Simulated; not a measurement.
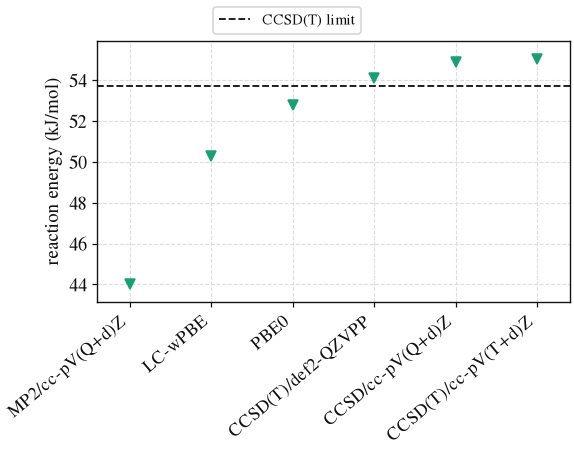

Electronic reaction energy of H₂ ([H][H]) + SiH₃ ([SiH3]) [doublet] → H ([H]) [doublet] + SiH₄ ([SiH4]) (SMILES in brackets) at several levels (functionals in def2-TZVPP unless a basis is named), isolated molecules at PBE0-D4 triple-zeta geometries, minima by their frequencies, no zero-point or thermal terms. The line is frozen-core CCSD(T) at the basis limit (scheme: direct). The distance of MP2/cc-pV(Q+d)Z, CCSD(T)/def2-QZVPP, CCSD/cc-pV(Q+d)Z and CCSD(T)/cc-pV(T+d)Z to the limit includes basis error.

**Which level comes closest to the line (CCSD(T) limit), and which misses most?**

Closest CCSD(T)/def2-QZVPP (54.1 kJ/mol), against 53.7 kJ/mol; farthest MP2/cc-pV(Q+d)Z (44.0 kJ/mol).

**Give the values.**

| level | kJ/mol | less CCSD(T) limit |
| --- | --- | --- |
| MP2/cc-pV(Q+d)Z | 44.0 | −9.7 |
| LC-wPBE | 50.3 | −3.4 |
| PBE0 | 52.8 | −0.9 |
| CCSD(T)/def2-QZVPP | 54.1 | 0.4 |
| CCSD/cc-pV(Q+d)Z | 54.9 | 1.2 |
| CCSD(T)/cc-pV(T+d)Z | 55.1 | 1.3 |
| CCSD(T) limit | 53.7 | 0.0 |
